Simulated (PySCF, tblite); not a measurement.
# C4H6: protonation, NMR shifts

Wanted: protonation, NMR shifts for C4H6 (`C#CCC`).

Programs: tblite 0.8.0 and PySCF 2.14.0, with routines of our own; each step states its level. All values are computed. Atoms count from 0.

## 1. The system as given

10 atoms, charge 0, multiplicity 1; geometry from: start built from the parent or by distance geometry.

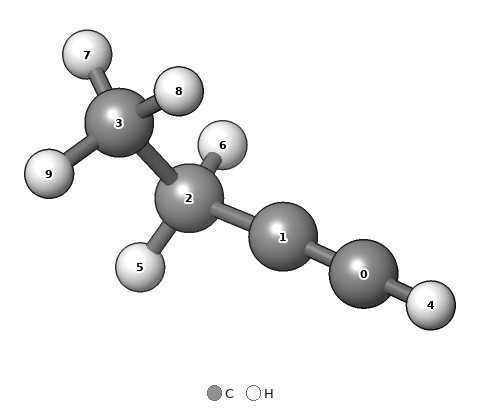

The starting geometry (carbon grey, hydrogen white).

## 2. Geometry optimisation with GFN2-xTB

What the job is given:

```
{"job": {"kind": "relax", "xc": "GFN2-xTB", "basis": "xTB"}, "charge": 0, "multiplicity": 1}
C      2.254800     0.015100    -0.090600
C      1.061800    -0.254800     0.088900
C     -0.314700    -0.612200     0.360400
C     -1.167200     0.546100    -0.248500
H      3.263900     0.273500    -0.244000
H     -0.497000    -0.720500     1.420200
H     -0.542200    -1.548100    -0.196400
H     -2.051600     0.107400    -0.661200
H     -0.557800     0.953900    -1.046900
H     -1.432200     1.249100     0.573100
```

Run with:

```sh
$ OMP_NUM_THREADS=1 python redox_run.py task.json out
```

This one command runs all jobs of the session in turn.

Standard output:

```text
step      E/eV     max force
  0    -313.89232    4.184
  1    -313.59659   12.049
  2    -314.04403    0.944
  3    -314.06937    0.545
  4    -314.10484    0.456
  5    -314.11076    0.271
  6    -314.11921    0.186
  7    -314.12132    0.164
  8    -314.12274    0.110
  9    -314.12365    0.102
 10    -314.12501    0.128
 11    -314.12637    0.133
 12    -314.12778    0.108
 13    -314.12926    0.144
 14    -314.13138    0.166
 15    -314.13462    0.247
 16    -314.13824    0.241
 17    -314.14099    0.153
 18    -314.14392    0.151
 19    -314.14684    0.248
 20    -314.15077    0.296
 21    -314.15573    0.245
 22    -314.16114    0.151
 23    -314.16584    0.164
 24    -314.16845    0.161
 25    -314.16949    0.115
 26    -314.16960    0.232
 27    -314.17131    0.126
 28    -314.17275    0.082
 29    -314.17546    0.115
 30    -314.17700    0.105
 31    -314.17857    0.112
 32    -314.18018    0.110
 33    -314.18193    0.091
 34    -314.18301    0.067
 35    -314.18362    0.061
 36    -314.18411    0.057
 37    -314.18453    0.064
 38    -314.18505    0.072
 39    -314.18567    0.069
 40    -314.18633    0.052
 41    -314.18657    0.046
 42    -314.18687    0.043
 43    -314.18716    0.051
 44    -314.18748    0.055
 45    -314.18775    0.056
 46    -314.18796    0.053
 47    -314.18818    0.052
 48    -314.18847    0.066
 49    -314.18871    0.055
 50    -314.18883    0.024
 51    -314.18886    0.012
 52    -314.18888    0.016
 53    -314.18889    0.015
 54    -314.18890    0.008
```

Relaxation path: (not every step is listed) (the energy doesn't fall at every step)

| step | energy from step 0 (eV) | largest force (eV/Å) |
| --- | --- | --- |
| 0 | 0.0000 | 4.1844 |
| 1 | 0.2957 | 12.0494 |
| 2 | -0.1517 | 0.9438 |
| 3 | -0.1771 | 0.5449 |
| 4 | -0.2125 | 0.4555 |
| 5 | -0.2184 | 0.2705 |
| 6 | -0.2269 | 0.1860 |
| 7 | -0.2290 | 0.1642 |
| 8 | -0.2304 | 0.1101 |
| 12 | -0.2355 | 0.1082 |
| 16 | -0.2459 | 0.2411 |
| 20 | -0.2585 | 0.2961 |
| 24 | -0.2761 | 0.1605 |
| 28 | -0.2804 | 0.0823 |
| 32 | -0.2879 | 0.1099 |
| 36 | -0.2918 | 0.0574 |
| 40 | -0.2940 | 0.0518 |
| 44 | -0.2952 | 0.0552 |
| 48 | -0.2962 | 0.0656 |
| 49 | -0.2964 | 0.0548 |
| 50 | -0.2965 | 0.0243 |
| 51 | -0.2965 | 0.0124 |
| 52 | -0.2966 | 0.0161 |
| 53 | -0.2966 | 0.0150 |
| 54 | -0.2966 | 0.0075 |

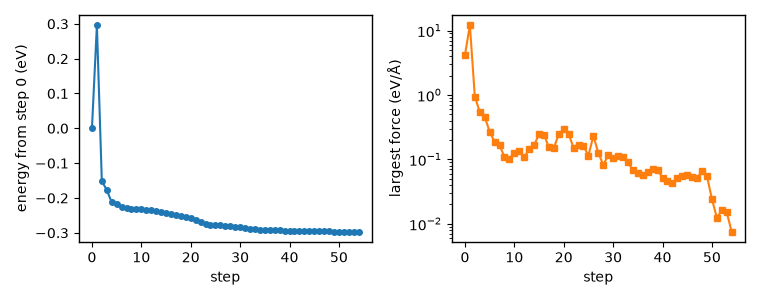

Energy and force, step by step.

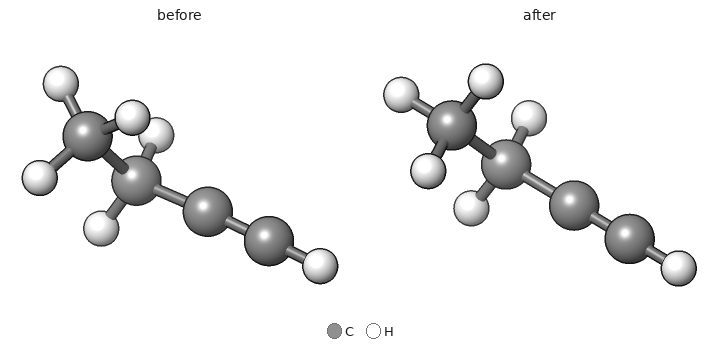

The geometry before (left) and after (right).

Distances of close pairs at the start and the end, largest changes first:

| bond | before (Å) | after (Å) | change (Å) |
| --- | --- | --- | --- |
| C0–C1 | 1.236 | 1.196 | -0.040 |
| C2–C3 | 1.562 | 1.529 | -0.033 |
| C3–H9 | 1.113 | 1.088 | -0.025 |
| C2–H6 | 1.113 | 1.094 | -0.018 |
| C3–H7 | 1.070 | 1.088 | +0.018 |
| C2–H5 | 1.081 | 1.094 | +0.013 |
| C0–H4 | 1.053 | 1.049 | -0.004 |
| C3–H8 | 1.084 | 1.088 | +0.004 |

The next job starts from the end point, and lists it.

## 3. Infrared spectrum with GFN2-xTB

What the job is given:

```
{"job": {"kind": "ir", "xc": "GFN2-xTB", "basis": "xTB"}, "charge": 0, "multiplicity": 1}
C      2.266927     0.050467     0.052851
C      1.117259    -0.269299     0.137386
C     -0.284417    -0.626001     0.229508
C     -1.179466     0.519075    -0.245554
H      3.278430     0.318260    -0.018178
H     -0.517391    -0.874349     1.269413
H     -0.462429    -1.516700    -0.380777
H     -2.226645     0.233111    -0.172532
H     -0.957914     0.769083    -1.280834
H     -1.016590     1.405662     0.363660
```

Standard output:

```text
mode    cm-1     km/mol
  1     183.5      0.10
  2     196.3      0.04
  3     311.5      0.01
  4     455.5      1.71
  5     640.5     24.38
  6     664.7     17.79
  7     816.6      5.78
  8     899.6      8.80
  9    1074.2      0.57
 10    1082.9      0.06
 11    1083.8      2.67
 12    1230.7      0.63
 13    1316.5      0.67
 14    1409.8      0.52
 15    1454.8      0.77
 16    1496.4      2.38
 17    1503.5      2.72
 18    2298.8     17.47
 19    2941.4     32.72
 20    2956.6     33.57
 21    3032.2     46.73
 22    3036.1     42.48
 23    3041.3     24.33
 24    3399.0      2.00
ZPE 218.474  H(298)-E 234.540  G(298)-E 147.438 kJ/mol  S 292.14 J/(mol K)
```

Hardware: 1 thread of Arm Neoverse N1, shared host.

Which atoms move in the most intense modes:

| cm⁻¹ | km/mol | atoms |
| --- | --- | --- |
| 640 | 24.4 | H4 82 %, C0 12 % |
| 665 | 17.8 | H4 82 %, C0 11 % |
| 2299 | 17.5 | C1 59 %, C0 31 % |
| 2941 | 32.7 | H6 47 %, H5 44 % |
| 2957 | 33.6 | H5 49 %, H6 46 % |
| 3032 | 46.7 | H7 88 % |
| 3036 | 42.5 | H9 58 %, H8 32 % |
| 3041 | 24.3 | H8 59 %, H9 32 % |

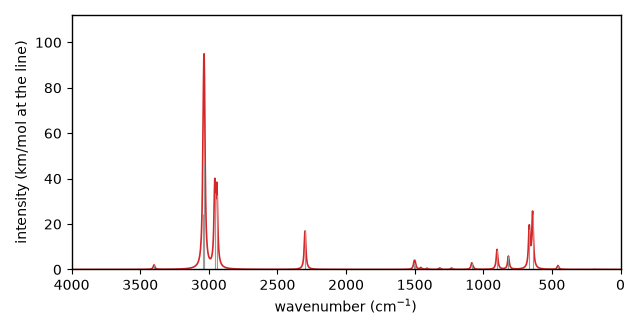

The infrared spectrum from these modes, unscaled. Lines are broadened to a width of 14 cm⁻¹ (Lorentzian).

## 4. Geometry optimisation at PBE0-D3(BJ)/def2-SVP

Settings changed since step 3:

```diff
@@ -1,2 +1,2 @@
-{"job": {"kind": "ir", "xc": "GFN2-xTB", "basis": "xTB"}, "charge": 0, "multiplicity": 1}
+{"job": {"xc": "PBE0", "basis": "def2-SVP", "d3": "d3bj", "grid": 1, "kind": "geom"}, "charge": 0, "multiplicity": 1}
 C      2.266927     0.050467     0.052851
```

Standard output:

```text
step   0  E = -155.65914773  max force = 0.023022
step   1  E = -155.66078304  max force = 0.003512
step   2  E = -155.66080279  max force = 0.000230
step   3  E = -155.66080408  max force = 0.000188
optimisation converged
```

It took 11 s on 1 thread of Arm Neoverse N1, shared host; peak memory 0.36 GiB.

Along the way:

| step | energy from step 0 (eV) | largest force component (eV/Å) |
| --- | --- | --- |
| 0 | 0.0000 | 1.1838 |
| 1 | -0.0445 | 0.1806 |
| 2 | -0.0450 | 0.0118 |
| 3 | -0.0451 | 0.0097 |

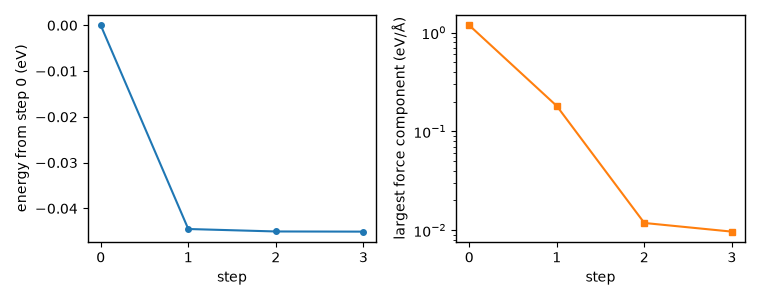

Energy and largest force along the relaxation.

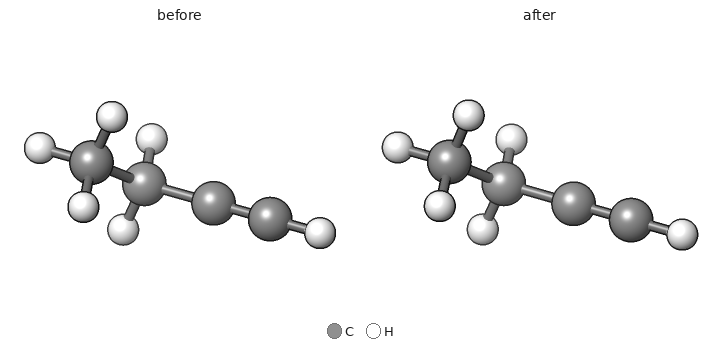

Before and after, at one scale.

Close pairs (by a distance rule), those that changed most:

| bond | before (Å) | after (Å) | change (Å) |
| --- | --- | --- | --- |
| C0–H4 | 1.049 | 1.074 | +0.025 |
| C0–C1 | 1.196 | 1.211 | +0.015 |
| C3–H7 | 1.088 | 1.100 | +0.012 |
| C3–H8 | 1.088 | 1.100 | +0.012 |
| C3–H9 | 1.088 | 1.100 | +0.012 |
| C2–H5 | 1.094 | 1.104 | +0.009 |
| C2–H6 | 1.094 | 1.104 | +0.009 |
| C1–C2 | 1.449 | 1.458 | +0.009 |

The end geometry stands in the next job.

| at the end point | value |
| --- | --- |
| point group (found at 0.08 Å tolerance) | Cs |
| rotational constants (GHz, main isotopes) | 27.629, 4.506, 4.071 |
| dipole moment (D) | 0.77 |

## 5. Harmonic vibrations (C4H6): PBE0-D3(BJ)/def2-SVP

What the job is given:

```
{"job": {"xc": "PBE0", "basis": "def2-SVP", "d3": "d3bj", "grid": 2, "kind": "hessian"}, "charge": 0, "multiplicity": 1}
C      2.306265     0.055658     0.060748
C      1.138500    -0.256508     0.138645
C     -0.274538    -0.607100     0.222456
C     -1.205519     0.509020    -0.247585
H      3.343050     0.327218    -0.007083
H     -0.509888    -0.880664     1.265354
H     -0.448436    -1.519566    -0.373410
H     -2.256769     0.195991    -0.164275
H     -1.006658     0.771744    -1.296842
H     -1.067884     1.417038     0.357474
```

Standard output:

```text
coarse grid: 8064 points
cycle   1  E = -155.6063857366  dE =  2.520e-01  |g| = 3.228e-01  |ddm| = 3.181e+00
cycle   2  E = -155.6141061184  dE = -7.720e-03  |g| = 2.790e-01  |ddm| = 7.012e-01
cycle   3  E = -155.6355844660  dE = -2.148e-02  |g| = 3.051e-02  |ddm| = 3.052e-01
cycle   4  E = -155.6356580556  dE = -7.359e-05  |g| = 2.545e-02  |ddm| = 4.448e-02
cycle   5  E = -155.6358084770  dE = -1.504e-04  |g| = 7.953e-03  |ddm| = 2.462e-02
cycle   6  E = -155.6358237746  dE = -1.530e-05  |g| = 1.577e-03  |ddm| = 7.941e-03
cycle   7  E = -155.6358244779  dE = -7.033e-07  |g| = 1.417e-04  |ddm| = 1.796e-03
final grid: 77064 points
cycle   8  E = -155.6608158649  dE = -1.693e-05  |g| = 5.342e-03  |ddm| = 1.994e-02
cycle   9  E = -155.6608142032  dE =  1.662e-06  |g| = 5.958e-03  |ddm| = 1.054e-02
cycle  10  E = -155.6608232089  dE = -9.006e-06  |g| = 1.450e-03  |ddm| = 5.852e-03
cycle  11  E = -155.6608237452  dE = -5.362e-07  |g| = 2.067e-04  |ddm| = 1.279e-03
cycle  12  E = -155.6608237555  dE = -1.031e-08  |g| = 5.324e-05  |ddm| = 2.252e-04
cycle  13  E = -155.6608237563  dE = -7.674e-10  |g| = 7.044e-06  |ddm| = 6.292e-05
cycle  14  E = -155.6608237563  dE = -1.148e-11  |g| = 9.178e-07  |ddm| = 1.021e-05
converged SCF energy = -155.6608237563

mode    cm-1
  1     204.0
  2     227.4
  3     372.1
  4     526.5
  5     689.6
  6     698.9
  7     783.9
  8     868.5
  9    1050.3
 10    1089.0
 11    1090.8
 12    1271.7
 13    1341.2
 14    1395.1
 15    1442.9
 16    1466.1
 17    1476.8
 18    2248.0
 19    3057.0
 20    3066.0
 21    3103.1
 22    3165.8
 23    3168.9
 24    3492.9
ZPE 223.083  H(298)-E 238.564  G(298)-E 152.646 kJ/mol  S 288.17 J/(mol K)
```

Wall time 1.8 min (1 thread of Arm Neoverse N1, shared host); peak memory 1.3 GiB.

Zero-point energy 223.08 kJ/mol (xTB gave 218.47).

## 6. Single point (C₄H₆): M06-2X/def2-TZVP

Geometry: PBE0-D3(BJ)/def2-SVP.

Settings changed since step 5:

```diff
@@ -1,2 +1,2 @@
-{"job": {"xc": "PBE0", "basis": "def2-SVP", "d3": "d3bj", "grid": 2, "kind": "hessian"}, "charge": 0, "multiplicity": 1}
+{"job": {"kind": "sp", "xc": "M06-2X", "basis": "def2-TZVP", "grid": 3}, "charge": 0, "multiplicity": 1}
 C      2.306265     0.055658     0.060748
```

Standard output:

```text
coarse grid: 35552 points
cycle   1  E = -155.9224856575  dE =  4.288e-01  |g| = 3.069e-01  |ddm| = 2.884e+00
cycle   2  E = -155.9372574036  dE = -1.477e-02  |g| = 1.962e-01  |ddm| = 5.713e-01
cycle   3  E = -155.9465110241  dE = -9.254e-03  |g| = 4.730e-02  |ddm| = 2.192e-01
cycle   4  E = -155.9467490954  dE = -2.381e-04  |g| = 3.649e-02  |ddm| = 4.934e-02
cycle   5  E = -155.9470701139  dE = -3.210e-04  |g| = 3.642e-03  |ddm| = 2.219e-02
cycle   6  E = -155.9470729618  dE = -2.848e-06  |g| = 1.152e-03  |ddm| = 5.398e-03
final grid: 115320 points
cycle   7  E = -155.9480307807  dE = -6.654e-06  |g| = 1.592e-03  |ddm| = 2.304e-02
cycle   8  E = -155.9480309999  dE = -2.192e-07  |g| = 1.364e-03  |ddm| = 2.575e-03
cycle   9  E = -155.9480314116  dE = -4.117e-07  |g| = 1.452e-04  |ddm| = 9.506e-04
cycle  10  E = -155.9480314115  dE =  1.105e-10  |g| = 1.640e-04  |ddm| = 2.501e-04
cycle  11  E = -155.9480314180  dE = -6.483e-09  |g| = 1.700e-05  |ddm| = 1.176e-04
converged SCF energy = -155.9480314180
```

Run time: 17 s. Hardware: 1 thread of Arm Neoverse N1, shared host; peak memory 0.6 GiB.

## 7. Relaxing the molecule with GFN2-xTB

This step treats C₄H₇+, `C=[C+]CC`.

What the job is given:

```
{"job": {"kind": "relax", "xc": "GFN2-xTB", "basis": "xTB"}, "charge": 1, "multiplicity": 1}
C      2.322500     0.049500     0.055500
C      1.127800    -0.247900     0.115600
C     -0.257100    -0.614700     0.225600
C     -1.208000     0.523600    -0.268200
H      3.339800     0.323400     0.004300
H     -0.520900    -0.882400     1.256600
H     -0.448000    -1.513700    -0.384400
H     -2.245300     0.205000    -0.159300
H     -0.997600     0.764900    -1.298100
H     -1.077200     1.414400     0.362800
H      2.469200    -0.651100     0.829000
```

Standard output:

```text
step      E/eV     max force
  0    -314.45810    2.770
  1    -314.57393    3.102
  2    -314.69185    1.861
  3    -314.79164    1.722
  4    -314.97063    1.759
  5    -315.03075    1.002
  6    -315.09114    0.849
  7    -315.12943    0.710
  8    -315.16120    0.625
  9    -315.19247    0.635
 10    -315.22640    0.586
 11    -315.25088    0.473
 12    -315.27588    0.446
 13    -315.29932    0.378
 14    -315.31315    0.343
 15    -315.32015    0.290
 16    -315.32523    0.202
 17    -315.32920    0.197
 18    -315.33283    0.180
 19    -315.33622    0.196
 20    -315.33981    0.193
 21    -315.34487    0.242
 22    -315.35132    0.227
 23    -315.35889    0.314
 24    -315.36631    0.298
 25    -315.37305    0.200
 26    -315.37823    0.194
 27    -315.38245    0.182
 28    -315.38680    0.190
 29    -315.39130    0.190
 30    -315.39388    0.191
 31    -315.39840    0.137
 32    -315.40093    0.225
 33    -315.40421    0.145
 34    -315.40716    0.157
 35    -315.41135    0.168
 36    -315.41450    0.124
 37    -315.41727    0.130
 38    -315.41959    0.126
 39    -315.42211    0.135
 40    -315.42444    0.122
 41    -315.42615    0.108
 42    -315.42731    0.085
 43    -315.42833    0.102
 44    -315.42938    0.095
 45    -315.43048    0.068
 46    -315.43117    0.061
 47    -315.43177    0.081
 48    -315.43239    0.113
 49    -315.43324    0.084
 50    -315.43422    0.079
 51    -315.43549    0.084
 52    -315.43675    0.093
 53    -315.43815    0.108
 54    -315.43899    0.088
 55    -315.43998    0.073
 56    -315.44053    0.067
 57    -315.44138    0.063
 58    -315.44201    0.088
 59    -315.44295    0.073
 60    -315.44332    0.043
 61    -315.44345    0.018
 62    -315.44348    0.015
 63    -315.44350    0.012
 64    -315.44352    0.012
 65    -315.44353    0.010
 66    -315.44355    0.010
 67    -315.44356    0.011
 68    -315.44360    0.023
 69    -315.44368    0.038
 70    -315.44382    0.051
 71    -315.44403    0.051
 72    -315.44424    0.033
 73    -315.44442    0.035
 74    -315.44456    0.041
 75    -315.44474    0.053
 76    -315.44490    0.046
 77    -315.44498    0.026
 78    -315.44502    0.017
 79    -315.44505    0.020
 80    -315.44510    0.025
 81    -315.44517    0.032
 82    -315.44523    0.024
 83    -315.44526    0.012
 84    -315.44528    0.010
 85    -315.44528    0.007
```

The steps of the relaxation: (not every step is listed)

| step | energy from step 0 (eV) | largest force (eV/Å) |
| --- | --- | --- |
| 0 | 0.0000 | 2.7702 |
| 1 | -0.1158 | 3.1024 |
| 2 | -0.2337 | 1.8606 |
| 3 | -0.3335 | 1.7217 |
| 4 | -0.5125 | 1.7594 |
| 5 | -0.5727 | 1.0021 |
| 6 | -0.6330 | 0.8492 |
| 7 | -0.6713 | 0.7101 |
| 8 | -0.7031 | 0.6254 |
| 15 | -0.8621 | 0.2901 |
| 22 | -0.8932 | 0.2273 |
| 29 | -0.9332 | 0.1899 |
| 36 | -0.9564 | 0.1243 |
| 43 | -0.9702 | 0.1018 |
| 50 | -0.9761 | 0.0789 |
| 57 | -0.9833 | 0.0633 |
| 64 | -0.9854 | 0.0121 |
| 71 | -0.9859 | 0.0507 |
| 78 | -0.9869 | 0.0175 |
| 80 | -0.9870 | 0.0253 |
| 81 | -0.9871 | 0.0319 |
| 82 | -0.9871 | 0.0241 |
| 83 | -0.9872 | 0.0124 |
| 84 | -0.9872 | 0.0102 |
| 85 | -0.9872 | 0.0073 |

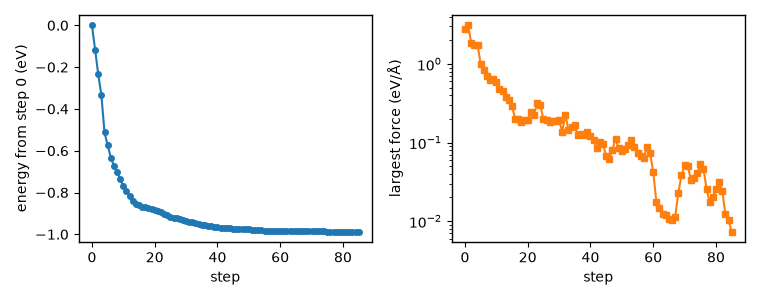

Energy and largest force along the relaxation.

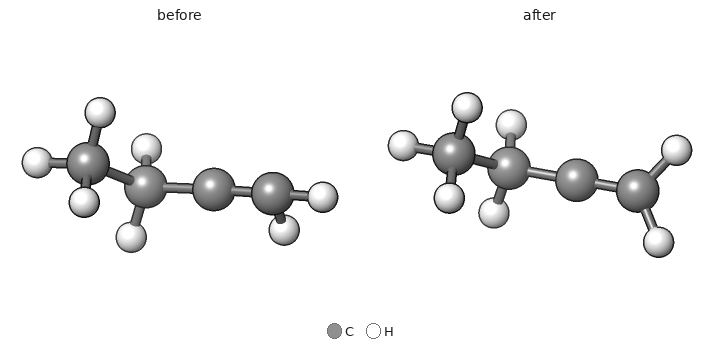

The geometry before (left) and after (right).

Distances of close pairs at the start and the end, largest changes first:

| bond | before (Å) | after (Å) | change (Å) |
| --- | --- | --- | --- |
| C1–C2 | 1.437 | 1.388 | -0.049 |
| C2–C3 | 1.563 | 1.528 | -0.035 |
| C0–H10 | 1.054 | 1.086 | +0.032 |
| C0–H4 | 1.055 | 1.086 | +0.032 |
| C0–C1 | 1.233 | 1.259 | +0.027 |
| C3–H9 | 1.099 | 1.087 | -0.013 |
| C3–H8 | 1.079 | 1.087 | +0.008 |
| C2–H5 | 1.097 | 1.105 | +0.008 |

The next job starts from the end point, and lists it.

## 8. Vibrational analysis with GFN2-xTB

What the job is given:

```
{"job": {"kind": "ir", "xc": "GFN2-xTB", "basis": "xTB"}, "charge": 1, "multiplicity": 1}
C      2.307512    -0.159040     0.292499
C      1.073695    -0.400601     0.220884
C     -0.292460    -0.627208     0.133668
C     -1.170080     0.578307    -0.201544
H      2.995842    -0.223362    -0.545664
H     -0.609325    -1.099396     1.081573
H     -0.446448    -1.447358    -0.591163
H     -2.210744     0.270540    -0.237512
H     -0.900814     0.997040    -1.167465
H     -1.067438     1.356508     0.550010
H      2.825305     0.125587     1.204142
```

Standard output:

```text
mode    cm-1     km/mol
  1     107.1      7.91
  2     186.7      3.35
  3     209.3      7.89
  4     308.8     49.91
  5     514.0      8.42
  6     566.5      0.13
  7     727.2     84.69
  8     817.2    128.55
  9     905.0     65.89
 10     939.7      3.85
 11    1036.8     19.61
 12    1067.5     19.92
 13    1106.7      0.41
 14    1142.8    274.27
 15    1224.3    139.57
 16    1262.8      2.75
 17    1407.8     18.49
 18    1461.8     10.83
 19    1462.8     17.50
 20    1999.9    539.86
 21    2801.0     44.21
 22    2850.4     59.79
 23    2964.1    147.33
 24    2999.0    255.61
 25    3065.8      0.75
 26    3067.9      1.10
 27    3077.5      0.06
ZPE 234.949  H(298)-E 252.952  G(298)-E 161.791 kJ/mol  S 305.76 J/(mol K)
```

The strongest bands and the atoms that carry them (share of the mass-weighted mode):

| cm⁻¹ | km/mol | atoms |
| --- | --- | --- |
| 727 | 84.7 | C1 20 %, H5 12 %, H6 12 %, C0 11 % |
| 817 | 128.6 | H4 38 %, H10 38 %, C0 22 % |
| 905 | 65.9 | C2 24 %, H7 22 %, C3 21 %, C0 13 % |
| 1143 | 274.3 | H10 33 %, H4 33 %, H6 11 %, H5 10 % |
| 1224 | 139.6 | H6 45 %, H5 44 % |
| 2000 | 539.9 | C1 64 %, C0 28 % |
| 2964 | 147.3 | H4 47 %, H10 44 % |
| 2999 | 255.6 | H10 48 %, H4 45 % |

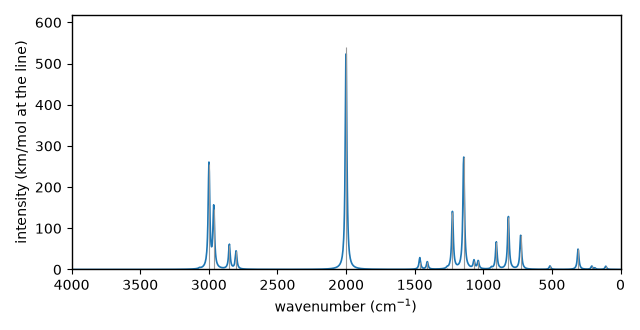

The infrared spectrum from these modes, unscaled. Lines are broadened to a width of 14 cm⁻¹ (Lorentzian).

[end of part 1 of 3]
